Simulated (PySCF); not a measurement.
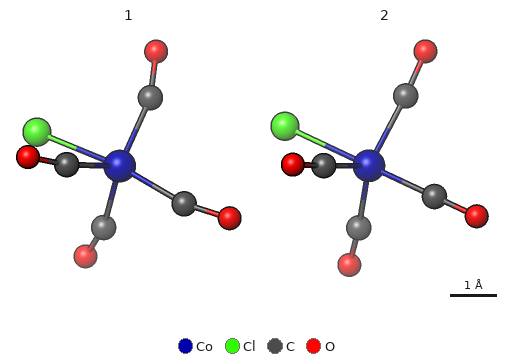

Two geometries of CoC4O4Cl, drawn at one scale. One is the start of a relaxation, the other its converged end. A ball-and-stick model, seen from a free direction.

Theory: PBE0-D3(BJ)/def2-SVP geometry optimisation, gas phase in PySCF 2.14.0, density-fitted response routines. 

Which one is relaxed?

Structure 2 is the relaxed one. The start comes from GFN2-xTB. Its atoms were then displaced at random by about 0.03 Å. The energy falls by 11.2 kcal/mol in 6 geometry steps. An O atom moves most after the best rigid fit: 0.32 Å. By element the largest moves are O 0.32 Å, Cl 0.25 Å, C 0.22 Å, Co 0.19 Å. Among the contacts that change: C–Co 1.907 → 1.820 Å, Cl–Co 2.194 → 2.261 Å, C–Co 1.764 → 1.821 Å, C–Co 1.795 → 1.763 Å. Bond angles that change, for instance: Co–C–O 163.4° → 175.9°, Co–C–O 168.1° → 180.0°, Co–C–O 166.5° → 176.0°. Cost: 81 s on 1 thread of Intel(R) Xeon(R) 6975P-C (shared host).
